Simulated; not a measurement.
# KAuF3 (element-swapped structure): how the settings move a single-point run

How sensitive is a single-point run of KAuF3 (element-swapped structure) to its settings? A reference run comes first, then four runs with altered input.

Program: an electronic-structure code. Level of theory: reference: DFT r2SCAN, plane waves, PAW, scalar-relativistic, no spin polarisation. These are calculated values, not measurements.

### 1 The structure to begin with

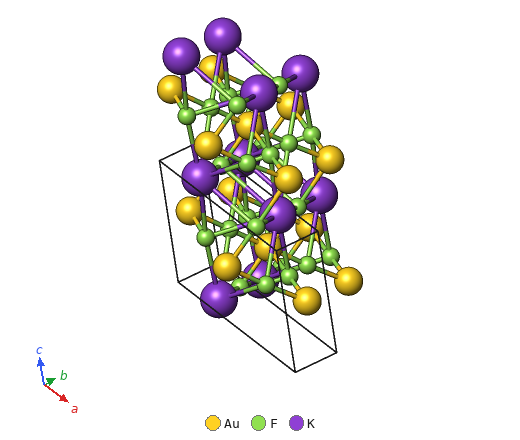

Start, viewed slightly off an axis; gold amber, fluorine green, potassium purple. 1×2×2 cells are drawn.

Cell or atoms stand a little off a more symmetric structure (I4/mcm at a tolerance of 0.3 Å), so results at this geometry aren't those of that ideal crystal.

As a file:

```cif
data_structure
_symmetry_space_group_name_H-M 'P 1'
_symmetry_Int_Tables_number 1
_cell_length_a 5.9718
_cell_length_b 5.9024
_cell_length_c 5.8505
_cell_angle_alpha 117.257
_cell_angle_beta 117.849
_cell_angle_gamma 93.941
_cell_volume 151.24
loop_
_atom_site_label
_atom_site_type_symbol
_atom_site_fract_x
_atom_site_fract_y
_atom_site_fract_z
_atom_site_occupancy
Au1 Au 0.49821 0.99591 0.49584 1
Au2 Au 0.00789 0.49835 0.51241 1
F1 F 0.74370 0.24040 0.49174 1
F2 F 0.25398 0.74876 0.50353 1
K1 K 0.25670 0.26124 0.00732 1
K2 K 0.74898 0.73555 0.99015 1
F3 F 0.74110 0.22711 0.97004 1
F4 F 0.22083 0.26103 0.48969 1
F5 F 0.26469 0.76008 0.03341 1
F6 F 0.77074 0.72780 0.50199 1
```

### 2 The reference run

The input, input.yaml:

```yaml
crystal:
  lattice:
    - [-3.06120996, 3.11023203, 4.07645789]
    - [3.08433745, -3.0195823, 4.02577779]
    - [3.03409612, 2.99246846, -4.00841801]
  atoms:
    - { symbol: Au, position: [0.49821, 0.995906, 0.495837] }
    - { symbol: Au, position: [0.007893, 0.498348, 0.512409] }
    - { symbol: F, position: [0.743696, 0.240397, 0.491742] }
    - { symbol: F, position: [0.253982, 0.748762, 0.503534] }
    - { symbol: K, position: [0.256702, 0.261241, 0.007317] }
    - { symbol: K, position: [0.748977, 0.73555, 0.990146] }
    - { symbol: F, position: [0.741104, 0.227113, 0.970036] }
    - { symbol: F, position: [0.220828, 0.261034, 0.489693] }
    - { symbol: F, position: [0.264694, 0.760083, 0.033406] }
    - { symbol: F, position: [0.770743, 0.727801, 0.50199] }
kpoints:
  mp_grid: { grid: [4, 4, 4], shift: [0.5, 0.5, 0.5] }
magnetization:
  spin_polarized: false
scf:
  occupations: { method: fermi_dirac, width: 0.0152 }
hamiltonian:
  pseudopotentials: { kind: paw }
  xc: r2scan
basis:
  ecutwfc: 500
output:
  forces: true
  stress: true
  eigenvalues: true
```

The run is started by

```
> dft run input.yaml --threads 1 --pin off --max-ram 2560MiB --backend cpu --events-out ev --progress --plain --runs-dir out
```

Log (excerpt; [...] marks lines left out):

```text
Warning: RAYON_NUM_THREADS=1 ignored (pool sized by the plan → 1); use --threads N
[...]
Pseudopotentials: kind: paw
Pseudopotential: Au, paw, valence charge 19, recommended cutoff 500 eV (meta_gga), Au.paw
Pseudopotential: F, paw, valence charge 7, recommended cutoff 500 eV (meta_gga), F.paw
Pseudopotential: K, paw, valence charge 9, recommended cutoff 500 eV (meta_gga), K.paw
Functional definition: r2SCAN
[...]
Crystal: 10 atoms, lattice volume = 151.241 Å³
Basis set: ecut = 500 eV, 3831 PW (Γ), exchange–correlation on 180×180×180 points (64 copies of the dense FFT grid, shifted against one another)
Bands: 59, of which v1, the nominal top of the filled ones, is band 49 counted from 1 (48 counted from 0)
Symmetry: 1 space group operations
Space group: P1 (ITA 1), of the structure as read, at distance tolerance 5.3e-5 Å
k-points: 32 of 64 (time reversal used)
[...]
SCF iter   1: F=—  HF=-34269.771353 eV  |F-HF|=—  |Δ(HF+E_count)|=         —  Δρ=9.05e-3  dr2=8.78e-2  dr2_τ=2.28e-1  ethr=1.77e-3  ⟨swp⟩=6.7  Hψ=7502  notcnv=0  defer=20
[...]
SCF iter   9: F=-34269.894323 eV  HF=-34269.894323 eV  |F-HF|=6.33e-8  |Δ(HF+E_count)|=   1.13e-7  Δρ=8.28e-6  dr2=8.54e-8  dr2_τ=9.34e-9  ethr=1.02e-10  ⟨swp⟩=9.4  Hψ=8877  notcnv=0
[...]
SCF converged after 9 iterations
Free energy (F): -34269.894323 eV
[...]
E sigma→0 (E₀):  -34269.893241 eV
Entropy (-TS):   -0.002164 eV (-0.216 meV/atom)
Fermi energy:    8.558086 eV
[...]
--- Forces (eV/Å), atoms counted from 1 ---
  atom   1  Au     0.56266775     0.59807047    -0.31142673
  atom   2  Au     0.36467692    -1.33239800     0.17325624
  atom   3  F     -0.04030638    -0.06456132    -0.17619963
  atom   4  F      0.01340292     0.04024982     0.32707272
  atom   5  K     -0.06044550     0.02932398    -0.09076224
  atom   6  K      0.07937942     0.01744400     0.04164013
  atom   7  F     -0.09679922    -0.17816045     0.04435471
  atom   8  F     -0.72316614     0.77970129    -0.00825199
[...]
--- Stress (GPa, compression-positive) ---
       12.383044       0.126098       0.082052
        0.126098      12.084582       0.193533
        0.082053       0.193536      19.560031
  P = ⅓ Tr σ = 14.6759 GPa (146.759 kbar)
--- Band table (eV; the first three rows and the last of 32) ---
[...]
```

Run time: 65 s. Hardware: 1 thread of Intel Xeon Platinum 8488C (Sapphire Rapids), shared host; peak memory 0.87 GiB.

### 3 The same system, input altered

input.yaml, as its differences from that of step 2:

```diff
@@ -17,3 +17,3 @@
 kpoints:
-  mp_grid: { grid: [4, 4, 4], shift: [0.5, 0.5, 0.5] }
+  mp_grid: { grid: [3, 3, 3], shift: [0.5, 0.5, 0.5] }
 magnetization:
@@ -22,2 +22,3 @@
   occupations: { method: fermi_dirac, width: 0.0152 }
+  algorithm: direct_min
 hamiltonian:
@@ -31 +32,6 @@
   eigenvalues: true
+  write_density: true
+  write_potential: true
+  elf: true
+  volumetric_format: npy
+total_charge: -1
```

The run is started by

```
> dft run input.yaml --threads 1 --pin off --max-ram 2560MiB --backend cpu --events-out ev --progress --plain --runs-dir out
```

Log (excerpt; [...] marks lines left out):

```text
Warning: RAYON_NUM_THREADS=1 ignored (pool sized by the plan → 1); use --threads N
[...]
[... 5 set-up lines as earlier in the session ...]
[...]
Crystal: 10 atoms, lattice volume = 151.241 Å³
Basis set: ecut = 500 eV, 3831 PW (Γ), exchange–correlation on 180×180×180 points (64 copies of the dense FFT grid, shifted against one another)
Bands: 60, of which v1, the nominal top of the filled ones, is band 50 counted from 1 (49 counted from 0)
[... 2 set-up lines as earlier in the session ...]
k-points: 14 of 27 (time reversal used)
[...]
Free energy (F): -34260.509045 eV
[...]
E sigma→0 (E₀):  -34260.505233 eV
Entropy (-TS):   -0.007624 eV (-0.762 meV/atom)
Fermi energy:    10.154036 eV
[...]
--- Forces (eV/Å), atoms counted from 1 ---
  atom   1  Au     0.67354577     0.54991775    -0.30145294
  atom   2  Au     0.57018734    -1.21256240     0.19228131
  atom   3  F     -0.04413427    -0.12348454     0.10609149
  atom   4  F      0.01920791     0.03567787     0.06093619
  atom   5  K     -0.04456245     0.02478144    -0.08064646
  atom   6  K      0.06411178     0.01487658     0.04803383
  atom   7  F      0.53105435     0.54414733     0.06308767
  atom   8  F     -1.68550109     1.53149755    -0.00388178
[...]
--- Stress (GPa, compression-positive) ---
       18.146385       0.543690       0.196192
        0.543690      17.677111       0.530054
        0.196192       0.530054      26.986538
  P = ⅓ Tr σ = 20.9367 GPa (209.367 kbar)
--- Band table (eV; the first three rows and the last of 14) ---
[...]
```

Run time: 2.3 min. Hardware: 1 thread of Intel Xeon Platinum 8488C (Sapphire Rapids), shared host; peak memory 0.88 GiB.

### 4 Checking the result

The program finished normally. Convergence says nothing about whether the input makes sense.

The suspect setting: total_charge is -1. With this charge the calculation describes a differently charged system.

To undo it: delete total_charge (the default then holds).

Total energies don't compare across a change of charge; the pressure goes from 14.7 to 20.9 GPa and the largest force goes from 1.39 to 2.28 eV/Å. The k-point mesh changed too.

### 5 Changing settings: eigensolver.kind davidson, chi_scale 0.1, n_extra_bands 1, basis.precision f64

input.yaml, as its differences from that of step 2:

```diff
@@ -22,2 +22,5 @@
   occupations: { method: fermi_dirac, width: 0.0152 }
+  eigensolver: { kind: davidson }
+  initial_density: { chi_scale: 0.1 }
+  n_extra_bands: 1
 hamiltonian:
@@ -27,2 +30,3 @@
   ecutwfc: 500
+  precision: f64
 output:
@@ -31 +35,5 @@
   eigenvalues: true
+  write_density: true
+  write_potential: true
+  elf: true
+  volumetric_format: npy
```

The run is started by

```
> dft run input.yaml --threads 1 --pin off --max-ram 2560MiB --backend cpu --events-out ev --progress --plain --runs-dir out
```

Log (excerpt; [...] marks lines left out):

```text
Warning: RAYON_NUM_THREADS=1 ignored (pool sized by the plan → 1); use --threads N
scf.n_extra_bands = 1 over 49 filled bands (N_el = 98.0): the run solves 50 bands
[...]
[... 5 set-up lines as earlier in the session ...]
[...]
Crystal: 10 atoms, lattice volume = 151.241 Å³
Basis set: ecut = 500 eV, 3831 PW (Γ), exchange–correlation on 180×180×180 points (64 copies of the dense FFT grid, shifted against one another)
Bands: 50, of which v1, the nominal top of the filled ones, is band 49 counted from 1 (48 counted from 0)
[... 2 set-up lines as earlier in the session ...]
[...]
SCF converged after 11 iterations
Free energy (F): -34269.894323 eV
[...]
E sigma→0 (E₀):  -34269.893241 eV
Entropy (-TS):   -0.002164 eV (-0.216 meV/atom)
Fermi energy:    8.558086 eV
[...]
--- Forces (eV/Å), atoms counted from 1 ---
  atom   1  Au     0.56264773     0.59809332    -0.31124190
  atom   2  Au     0.36461537    -1.33244976     0.17307239
  atom   3  F     -0.04034014    -0.06453553    -0.17585666
  atom   4  F      0.01339990     0.04025323     0.32674505
  atom   5  K     -0.06044042     0.02931549    -0.09072708
  atom   6  K      0.07935961     0.01744597     0.04160792
  atom   7  F     -0.09680187    -0.17808162     0.04435248
  atom   8  F     -0.72308117     0.77953107    -0.00827607
[...]
--- Stress (GPa, compression-positive) ---
       12.383140       0.126527       0.082044
        0.126526      12.084695       0.193510
        0.082044       0.193509      19.559791
  P = ⅓ Tr σ = 14.6759 GPa (146.759 kbar)
--- Band table (eV; the first three rows and the last of 32) ---
[...]
```

Run time: 2 min. Hardware: 1 thread of Intel Xeon Platinum 8488C (Sapphire Rapids), shared host; peak memory 0.85 GiB.

Same state: the changed solver, start, band count and arithmetic precision leaves the energy within 0.5 meV/atom.

### 6 Changing settings: occupations.method gaussian, occupations.width 0.01

input.yaml, as its differences from that of step 2:

```diff
@@ -21,3 +21,3 @@
 scf:
-  occupations: { method: fermi_dirac, width: 0.0152 }
+  occupations: { method: gaussian, width: 0.01 }
 hamiltonian:
```

The run is started by

```
> dft run input.yaml --threads 1 --pin off --max-ram 2560MiB --backend cpu --events-out ev --progress --plain --runs-dir out
```

Log (excerpt; [...] marks lines left out):

```text
Warning: RAYON_NUM_THREADS=1 ignored (pool sized by the plan → 1); use --threads N
[...]
[... 5 set-up lines as earlier in the session ...]
[...]
Crystal: 10 atoms, lattice volume = 151.241 Å³
Basis set: ecut = 500 eV, 3831 PW (Γ), exchange–correlation on 180×180×180 points (64 copies of the dense FFT grid, shifted against one another)
Bands: 59, of which v1, the nominal top of the filled ones, is band 49 counted from 1 (48 counted from 0)
[... 2 set-up lines as earlier in the session ...]
k-points: 32 of 64 (time reversal used)
[...]
SCF converged after 15 iterations
Free energy (F): -34269.892780 eV
[...]
E sigma→0 (E₀):  -34269.892523 eV
Entropy (-TS):   -0.000513 eV (-0.051 meV/atom)
Fermi energy:    8.569695 eV
[...]
--- Forces (eV/Å), atoms counted from 1 ---
  atom   1  Au     0.56265206     0.59802665    -0.31110920
  atom   2  Au     0.36464628    -1.33231379     0.17248533
  atom   3  F     -0.04136845    -0.06572620    -0.17673265
  atom   4  F      0.01420065     0.04123012     0.32768388
  atom   5  K     -0.06050916     0.02934736    -0.09074471
  atom   6  K      0.07936109     0.01739351     0.04161688
  atom   7  F     -0.09684812    -0.17771441     0.04337994
  atom   8  F     -0.72306898     0.77923696    -0.00831461
[...]
--- Stress (GPa, compression-positive) ---
       12.382954       0.126530       0.082338
        0.126530      12.084543       0.193682
        0.082339       0.193684      19.559663
  P = ⅓ Tr σ = 14.6757 GPa (146.757 kbar)
--- Band table (eV; the first three rows and the last of 32) ---
[...]
```

Run time: 64 s. Hardware: 1 thread of Intel Xeon Platinum 8488C (Sapphire Rapids), shared host; peak memory 0.88 GiB.

Changing the smearing leaves the energy as it was (+0.1 meV/atom). Cost: 15 SCF cycles against 9.

### 7 Changing settings: scf.algorithm direct_min

input.yaml, as its differences from that of step 2:

```diff
@@ -22,2 +22,3 @@
   occupations: { method: fermi_dirac, width: 0.0152 }
+  algorithm: direct_min
 hamiltonian:
```

The run is started by

```
> dft run input.yaml --threads 1 --pin off --max-ram 2560MiB --backend cpu --events-out ev --progress --plain --runs-dir out
```

Log (excerpt; [...] marks lines left out):

```text
Warning: RAYON_NUM_THREADS=1 ignored (pool sized by the plan → 1); use --threads N
[...]
[... 5 set-up lines as earlier in the session ...]
[...]
Crystal: 10 atoms, lattice volume = 151.241 Å³
Basis set: ecut = 500 eV, 3831 PW (Γ), exchange–correlation on 180×180×180 points (64 copies of the dense FFT grid, shifted against one another)
Bands: 59, of which v1, the nominal top of the filled ones, is band 49 counted from 1 (48 counted from 0)
[... 2 set-up lines as earlier in the session ...]
k-points: 32 of 64 (time reversal used)
[...]
Free energy (F): -34269.894323 eV
[...]
E sigma→0 (E₀):  -34269.893241 eV
Entropy (-TS):   -0.002164 eV (-0.216 meV/atom)
Fermi energy:    8.558049 eV
[...]
--- Forces (eV/Å), atoms counted from 1 ---
  atom   1  Au     0.56263696     0.59810396    -0.31137418
  atom   2  Au     0.36460560    -1.33247155     0.17320852
  atom   3  F     -0.04037304    -0.06456386    -0.17595847
  atom   4  F      0.01337810     0.04024635     0.32681419
  atom   5  K     -0.06046000     0.02930328    -0.09071111
  atom   6  K      0.07932963     0.01743921     0.04160902
  atom   7  F     -0.09679465    -0.17804742     0.04434441
  atom   8  F     -0.72311952     0.77951795    -0.00825634
[...]
--- Stress (GPa, compression-positive) ---
       12.383032       0.126404       0.082048
        0.126404      12.084584       0.193521
        0.082048       0.193521      19.559568
  P = ⅓ Tr σ = 14.6757 GPa (146.757 kbar)
--- Band table (eV; the first three rows and the last of 32) ---
[...]
```

Run time: 2.6 min. Hardware: 1 thread of Intel Xeon Platinum 8488C (Sapphire Rapids), shared host; peak memory 1.2 GiB.

The changed solver doesn't alter the result here (within 0.5 meV/atom). Cost: 7 SCF cycles against 9, 2.6 min against 65 s.

### 8 All runs together

| run | ending | energy change | pressure (GPa) | gap (eV) | force (eV/Å) | cycles | time |
| --- | --- | --- | --- | --- | --- | --- | --- |
| reference | converged | 0 | 14.7 | 0.00 | 1.39 | 9 | 65 s |
| 1: mp_grid.grid [3, 3, 3], scf.algorithm direct_min, total_charge -1 | converged | not comparable | 20.9 | 0.00 | 2.28 | 7 | 2.3 min |
| 2: eigensolver.kind davidson, chi_scale 0.1, n_extra_bands 1, basis.precision f64 | converged | 0.0 meV/atom | 14.7 | 0.00 | 1.39 | 11 | 2 min |
| 3: occupations.method gaussian, occupations.width 0.01 | converged | +0.1 meV/atom (σ→0) | 14.7 | 0.00 | 1.39 | 15 | 64 s |
| 4: scf.algorithm direct_min | converged | 0.0 meV/atom | 14.7 | 0.00 | 1.39 | 7 | 2.6 min |

Times don't compare one to one where runs were asked for different outputs or read a saved state (see the inputs); cycles may leave out searches for a lower state.

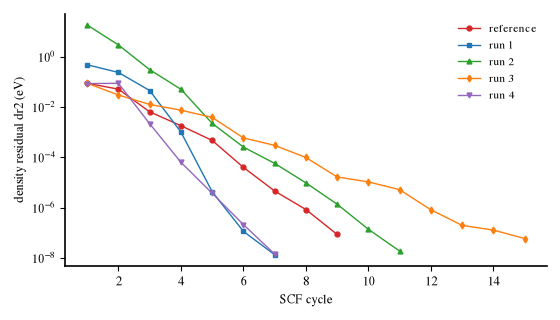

Residual by cycle in the longest SCF loop of each run; runs are numbered as in the table.

What this shows: The structure is not at rest: the sound run finds 15 GPa, so these are no properties of the relaxed crystal. 

Caveats on the reference run: its mesh is coarse for a cell with so small a gap or none; the structure is made up and not relaxed.
